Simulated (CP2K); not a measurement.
**C2H2BFO (SMILES FB1C=CO1), step by step**

Aim: a geometry optimisation (IPEA1-xTB), then molecular dynamics (IPEA1-xTB) of C2H2BFO. 

The calculation is run with CP2K 2026.2.

1 further run of the same task is left out (set aside as unsound or not needed).

**1. The molecule**

The species is C2H2BFO (7 atoms), meant as a singlet with charge 0. As SMILES, `FB1C=CO1`. The shape is that of a GFN2-xTB optimisation. The run starts from this shape.

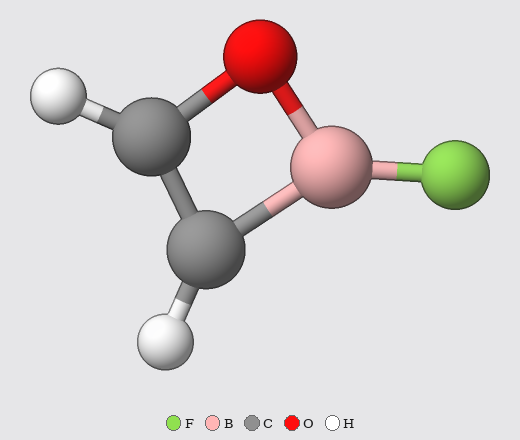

The structure, seen from a chosen angle (fluorine green, boron pink, carbon grey, oxygen red, hydrogen white).

**2. A geometry optimisation at IPEA1-xTB (run 1)**

File run.inp:

```
&GLOBAL
  PROJECT_NAME run
  RUN_TYPE GEO_OPT
  PRINT_LEVEL LOW
&END GLOBAL

&FORCE_EVAL
  METHOD QS
  &DFT
    &QS
      METHOD XTB
      EPS_DEFAULT 1.0E-10
      &XTB
        GFN_TYPE TBLITE
        &TBLITE
          METHOD IPEA1
        &END TBLITE
        CHECK_ATOMIC_CHARGES F
      &END XTB
    &END QS
    &POISSON
      PERIODIC NONE
      POISSON_SOLVER ANALYTIC
    &END POISSON
    &SCF
      SCF_GUESS ATOMIC
      EPS_SCF 1.0E-07
      MAX_SCF 150
      ADDED_MOS 2
      &DIAGONALIZATION
        ALGORITHM STANDARD
      &END DIAGONALIZATION
      &MIXING
        METHOD DIRECT_P_MIXING
        ALPHA 0.4
      &END MIXING
    &END SCF
    &PRINT
      &MOMENTS
        PERIODIC F
        REFERENCE COM
        MAX_MOMENT 1
      &END MOMENTS
      &MULLIKEN OFF
      &END MULLIKEN
      &HIRSHFELD OFF
      &END HIRSHFELD
    &END PRINT
  &END DFT
  &SUBSYS
    &CELL
      ABC 13.5 15.5 14.7
      PERIODIC NONE
    &END CELL
    &COORD
      F     -0.767020    -2.106130     0.683910
      B     -0.329020    -0.965600     0.228170
      C     -0.024150     0.528570     0.656280
      C      0.337900     0.627480    -0.621860
      O      0.087840    -0.698860    -1.080120
      H     -0.026870     1.255060     1.441530
      H      0.721310     1.359480    -1.307910
    &END COORD
    &TOPOLOGY
      &CENTER_COORDINATES
      &END CENTER_COORDINATES
    &END TOPOLOGY
  &END SUBSYS
&END FORCE_EVAL

&MOTION
  &GEO_OPT
    OPTIMIZER BFGS
    MAX_ITER 100
    MAX_FORCE 4.5E-04
    RMS_FORCE 3.0E-04
  &END GEO_OPT
  &PRINT
    &TRAJECTORY
      &EACH
        GEO_OPT 1
      &END EACH
    &END TRAJECTORY
    &FORCES ON
      &EACH
        GEO_OPT 1
      &END EACH
    &END FORCES
    &RESTART OFF
    &END RESTART
    &RESTART_HISTORY OFF
    &END RESTART_HISTORY
  &END PRINT
&END MOTION
```

Launch:

```sh
OMP_NUM_THREADS=1 cp2k.psmp -i run.inp -o run.out
```

What it wrote:

```text
CP2K| version string:                                       CP2K version 2026.2
[...]
 GLOBAL| Method name                                                        CP2K
[...]
 GLOBAL| Run type                                                        GEO_OPT
[...]
                             - Atoms:                                          7
[...]
                             - Spherical basis functions:                     29
[...]
 Number of electrons:                                                         26
[...]
  *** SCF run converged in    19 steps ***
[...]
 ENERGY| Total FORCE_EVAL ( QS ) energy [hartree]            -17.635599915256094
[...]
 OPT| Step number                                                              0
[...]
 OPT| Total energy [hartree]                                      -17.6355999153
[...]
 OPT| Step number                                                              4
[...]
 OPT| Total energy [hartree]                                      -17.6369133330
[...]
 OPT| Step number                                                              5
[...]
 OPT| Total energy [hartree]                                      -17.6369135828
[...]
 ***                    GEOMETRY OPTIMIZATION COMPLETED                      ***
[...]
  *** SCF run converged in     4 steps ***
[...]
  Fermi energy:                                                -0.31354715671751
[...]
 TB_DIPOLE| Moment [Debye]          0.54155419       2.32170982       0.40534735
 TB_DIPOLE| Derivative [a.u.]       0.00000000       0.00000000       0.00000000
 ENERGY| Total FORCE_EVAL ( QS ) energy [hartree]            -17.636913582800386
[...]
```

Wall time 0.4 s (1 thread of Arm Neoverse V1, shared host).

Steps, from the record of the run:

| step | energy from the first frame kept (eV) | largest force (eV/Å) |
| --- | --- | --- |
| 1 | 0.0000 | 0.5135 |
| 2 | -0.0076 | 0.1937 |
| 3 | -0.0084 | 0.0850 |
| 4 | -0.0086 | 0.0153 |
| 5 | -0.0086 | 0.0072 |
| 6 | -0.0086 | 0.0072 |

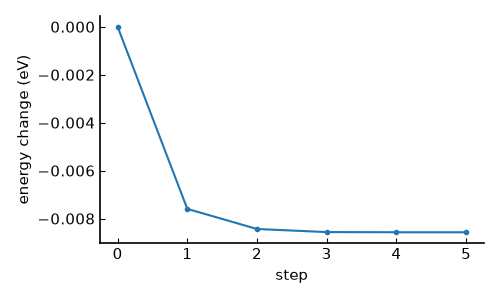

Energy along the run.

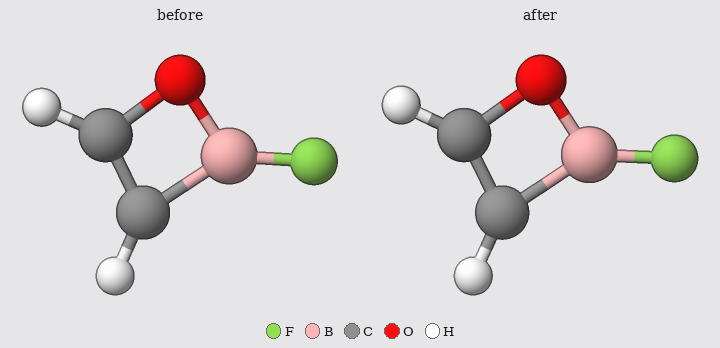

Before and after, at one scale.

After the run. Bond lengths: F1–B2 1.307 Å, B2–C3 1.609 Å, C3–C4 1.338 Å, B2–O5 1.376 Å, C4–O5 1.456 Å, C3–H6 1.076 Å, C4–H7 1.074 Å. Angles: F1–B2–C3 143.5°, F1–B2–O5 125.4°, C3–B2–O5 91.1°, B2–C3–C4 82.2°, C3–C4–O5 99.8°, B2–O5–C4 86.9°, B2–C3–H6 148.1°, C4–C3–H6 129.7°, C3–C4–H7 141.9°, O5–C4–H7 118.3°.

**3. A short trajectory at IPEA1-xTB (NVE dynamics) (run 2)**

File run.inp:

```
&GLOBAL
   PROJECT run
   RUN_TYPE MD
   PRINT_LEVEL LOW
   SEED 3090
&END GLOBAL
&FORCE_EVAL
   METHOD QUICKSTEP
   &DFT
      # Quickstep
      &QS
         METHOD XTB
         EPS_DEFAULT 1.0E-10
         &XTB
            GFN_TYPE TBLITE
            &TBLITE
               METHOD IPEA1
            &END TBLITE
            CHECK_ATOMIC_CHARGES F
         &END XTB
      &END QS
      # no periodic images
      &POISSON
         PERIODIC NONE
         POISSON_SOLVER ANALYTIC
      &END POISSON
      # SCF settings
      &SCF
         SCF_GUESS ATOMIC
         EPS_SCF 1.0E-07
         MAX_SCF 150
         ADDED_MOS 2
         &DIAGONALIZATION
            ALGORITHM STANDARD
         &END DIAGONALIZATION
         &MIXING
            METHOD DIRECT_P_MIXING
            ALPHA 0.4
         &END MIXING
      &END SCF
      &PRINT
         &MOMENTS
            PERIODIC F
            REFERENCE COM
            MAX_MOMENT 1
         &END MOMENTS
         &MULLIKEN OFF
         &END MULLIKEN
         &HIRSHFELD OFF
         &END HIRSHFELD
      &END PRINT
   &END DFT
   # atoms, cell and kinds
   &SUBSYS
      &CELL
         ABC 13.5 15.5 14.8
         PERIODIC NONE
      &END CELL
      &COORD
         F      6.005793     5.993483     7.942351
         B      6.441296     7.146801     7.508875
         C      6.748551     8.662617     7.951887
         C      7.114116     8.770527     6.669094
         O      6.851785     7.410392     6.222064
         H      6.750855     9.403399     8.732675
         H      7.497544     9.475987     5.955443
      &END COORD
      &TOPOLOGY
         &CENTER_COORDINATES
         &END CENTER_COORDINATES
      &END TOPOLOGY
   &END SUBSYS
&END FORCE_EVAL
&MOTION
   &MD
      ENSEMBLE NVE
      STEPS 50
      TIMESTEP 1
      TEMPERATURE 300
   &END MD
   # extra output
   &PRINT
      &TRAJECTORY
         &EACH
            MD 1
         &END EACH
      &END TRAJECTORY
      &FORCES ON
         &EACH
            MD 1
         &END EACH
      &END FORCES
      &RESTART OFF
      &END RESTART
      &RESTART_HISTORY OFF
      &END RESTART_HISTORY
   &END PRINT
&END MOTION
```

Launch:

```sh
OMP_NUM_THREADS=1 cp2k.psmp run.inp > run.out
```

What it wrote:

```text
CP2K| version string:                                       CP2K version 2026.2
[...]
 GLOBAL| Method name                                                        CP2K
[...]
 GLOBAL| Run type                                                             MD
[...]
                             - Atoms:                                          7
[...]
                             - Spherical basis functions:                     29
[...]
 Number of electrons:                                                         26
[...]
  *** SCF run converged in    19 steps ***
[...]
 ENERGY| Total FORCE_EVAL ( QS ) energy [hartree]            -17.636913582908861
[...]
 MD| Step number                                                               1
[...]
  *** SCF run converged in    11 steps ***
[...]
  Fermi energy:                                                -0.31567121886774
[...]
 TB_DIPOLE| Moment [Debye]          0.77160899       2.21632516       0.35626380
 TB_DIPOLE| Derivative [a.u.]      -0.00013062      -0.00008005       0.00009790
 ENERGY| Total FORCE_EVAL ( QS ) energy [hartree]            -17.635921520280181
[...]
 MD| Temperature [K]                             259.729541           164.989617
[...]
```

It took 1.6 s on 1 thread of Arm Neoverse V1, shared host.

The path in brief:

| step | potential energy change (eV) | largest force (eV/Å) | temperature (K) |
| --- | --- | --- | --- |
| 0 | 0.0000 | 0.0072 | 300 |
| 3 | 0.0860 | 2.2008 | 176 |
| 6 | 0.1289 | 2.4807 | 109 |
| 9 | 0.0878 | 1.3461 | 165 |
| 12 | 0.1268 | 1.9160 | 112 |
| 15 | 0.1124 | 2.7547 | 134 |
| 18 | 0.0398 | 0.9849 | 239 |
| 21 | 0.0946 | 3.2529 | 162 |
| 24 | 0.1223 | 2.0631 | 119 |
| 27 | 0.0582 | 1.5205 | 211 |
| 30 | 0.0724 | 1.6778 | 195 |
| 33 | 0.0995 | 3.2892 | 154 |
| 36 | 0.0842 | 2.2049 | 172 |
| 39 | 0.1245 | 1.7017 | 115 |
| 42 | 0.1404 | 2.3950 | 92 |
| 45 | 0.0757 | 1.9740 | 185 |
| 48 | 0.0551 | 1.5877 | 221 |
| 50 | 0.0270 | 1.4975 | 260 |

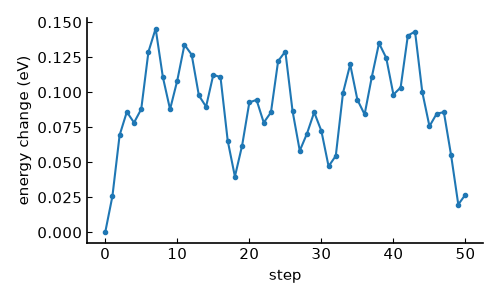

Energy along the run.

**4. What came out**

| quantity | value |
| --- | --- |
| run 1, IPEA1-xTB: total energy at the end | -17.63691 Eh |
| run 1, IPEA1-xTB: dipole moment (from atomic charges alone) | 2.42 D |
| run 2, IPEA1-xTB: potential energy of the last frame | -17.63592 Eh |

What this shows: The dipole (run 1, IPEA1-xTB) comes from point charges on the atoms alone, without atomic dipoles, so it is partial. The optimisation (run 1, IPEA1-xTB) took 5 steps and changed the energy by -0.036 eV. The run spans only 50 fs, so it is not equilibrated: the temperature averages 168 K over its second half, against 300 K at the start, as kinetic energy flows into the vibrations of a start near a minimum.
